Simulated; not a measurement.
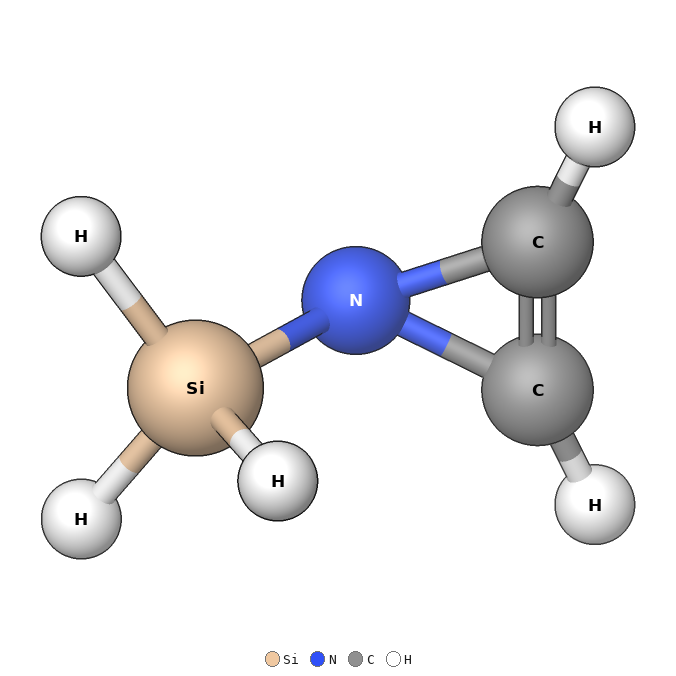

The geometry was computed by an optimisation with PBE0-D4/def2-TZVP. No frequency run is at hand to confirm it as a minimum. Method: RKS PBE0-D4/def2-TZVPP.

> Give the HOMO–LUMO gap at this level.

5.14 eV.

> What is the HOMO energy (Kohn–Sham orbital)?

−5.74 eV.

> Estimate the dispersion correction.

−14.1 kJ/mol.

Timing: the PBE0-D4/def2-TZVPP run behind this (9 atoms in its input) took 12 s of wall time on 2 threads of Intel Xeon at 2.5 GHz. The host was shared with other jobs. The program was a development build.
